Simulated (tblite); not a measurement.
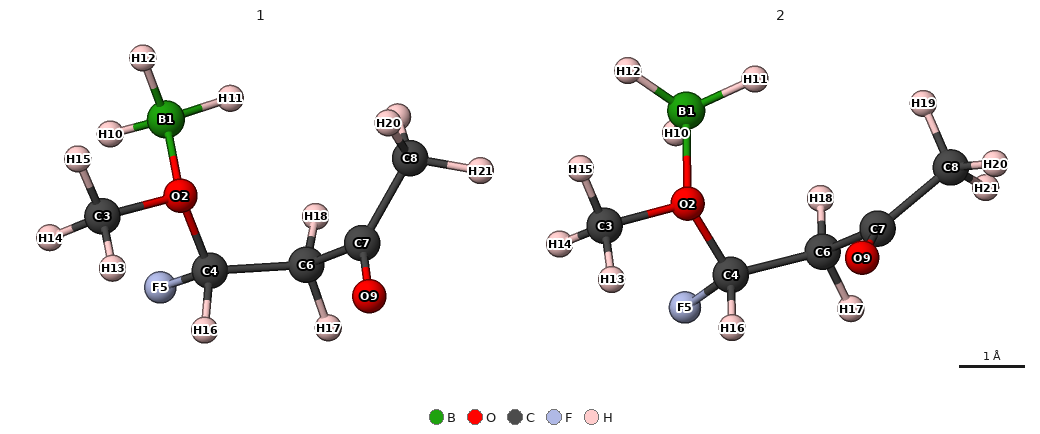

Two geometries of C5H12BFO2, drawn at one scale. One is the start of a relaxation, the other its converged end. The picture is a ball-and-stick view, seen face on.

Level of theory: GFN2-xTB geometry optimisation, gas phase in tblite 0.8.0. 

Q: Which of the two is the end point?

A: Structure 2 is the relaxed one. The largest move after the best rigid fit is that of H20, 1.50 Å. By element the largest moves are H 1.50 Å, O 0.81 Å, C 0.42 Å, F 0.41 Å, B 0.14 Å. Near-neighbour distances that change, for instance: B1–O2 1.496 → 1.712 Å, O2–C4 1.435 → 1.390 Å, C3–H15 1.126 → 1.086 Å, C3–H14 1.123 → 1.092 Å. Among the angles between lasting bonds that change: O2–B1–H11 111.7° → 103.1°, C6–C7–C8 121.9° → 114.1°, H10–B1–H12 107.5° → 114.1°. Groups turn about C7–C8 by about 70°, C6–C7 by about 40°, B1–O2 by about 25°. The energy falls by 0.625 eV in 229 geometry steps.

Timing: the GFN2-xTB geometry optimisation behind this (21 atoms in its input) took 1.7 s on one thread of Arm Neoverse V1, with a peak memory of 0.18 GiB. The host was shared with other jobs, which can slow a run.
